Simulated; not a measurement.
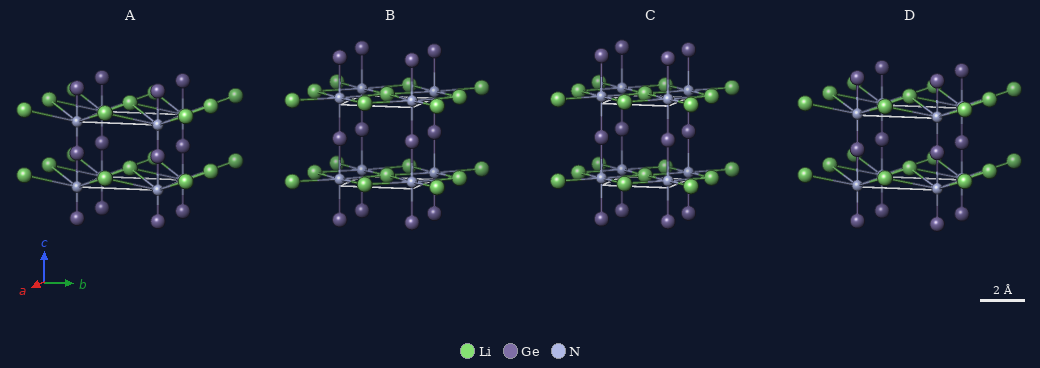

4 geometries from one relaxation of crystalline LiGeN (a generated structure, set up in P4mm) (coarse preliminary run), in shuffled order. A ball-and-stick model of the cell of the calculation, seen slightly off an axis.

These are results of DFT PBE, scalar-relativistic, plane waves, PAW, not measurements. Settings: plane-wave cutoff 420 eV; k-point mesh 4 × 4 × 6; occupations gaussian; smearing width 0.1 eV; no spin polarisation; cell and atoms relaxed; force threshold 0.04 eV/Å; at most 70 steps.

### Order the frames from highest to lowest energy.

A, D, B, C. They are steps 0, 2, 5, 13, at +5.213 eV per cell of the calculation, +2.041 eV per cell of the calculation, +0.227 eV per cell of the calculation relative to the last. The energy falls by 5.213 eV per cell of the calculation in 11 accepted moves (13 points after the start). Largest force component: 10 eV/Å at the start, 0.00036 eV/Å at the end. Pressure: 50.66 GPa at the start and 0.05 GPa at the end. At 2 points the geometry stayed and the basis and grid were re-selected for the new cell (energy shift of 50.1 meV per cell of the calculation at most each time). The atom that moves furthest relative to the cell is the Li atom (0.57 Å along −c). By element the largest moves are Li 0.57 Å, N 0.32 Å, Ge 0.25 Å. The volume changes by −15.1 %, with a = b 3.885 → 3.198 Å (−17.7 %), c 3.024 → 3.787 Å (+25.2 %). Near-neighbour distances that change, for instance: Li–N 2.837 → 2.261 Å, Ge–N 1.456 → 1.894 Å, Ge–N 1.568 → 1.894 Å. The space group (tolerance 0.01 Å) goes from P4mm (No. 99) to P4/mmm (No. 123).

Limits of the set-up: the k-point mesh is coarse for a cell with partly filled bands.

A run of the PBE cell relaxation behind this (3 atoms in its input) took 24 s on one thread of Arm Neoverse V2, with a peak memory of 0.31 GiB. The command was `dft run input.yaml --threads 1 --pin off --max-ram 2560MiB --backend cpu --events-out ev --progress --plain --runs-dir out`. The host was shared with other jobs. The program was a development build.
